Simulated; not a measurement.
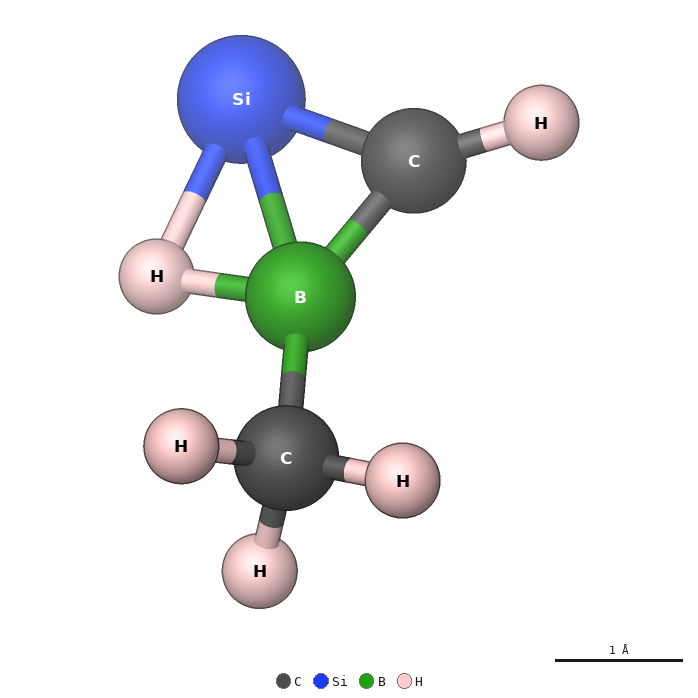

Depth is shown by fading: the farther an atom, the more it takes the colour of the background. The geometry was computed by an optimisation with PBE0-D4/def2-TZVP. No frequency run is at hand to confirm it as a minimum. Masses are those of the most abundant isotopes; constants are for the rigid equilibrium geometry.

Question: Classify the rotor and give the rotational constants (cm⁻¹).

Answer: An asymmetric top (Cs): A = 0.650, B = 0.116, C = 0.1000 cm⁻¹. Ray's parameter κ is −0.94, close to the prolate limit.

Timing: the PBE0-D4/def2-TZVP run behind this (9 atoms in its input) took 4.5 min (wall time) on 2 threads of Arm Neoverse N1. The host was shared with other jobs. The program was a development build.
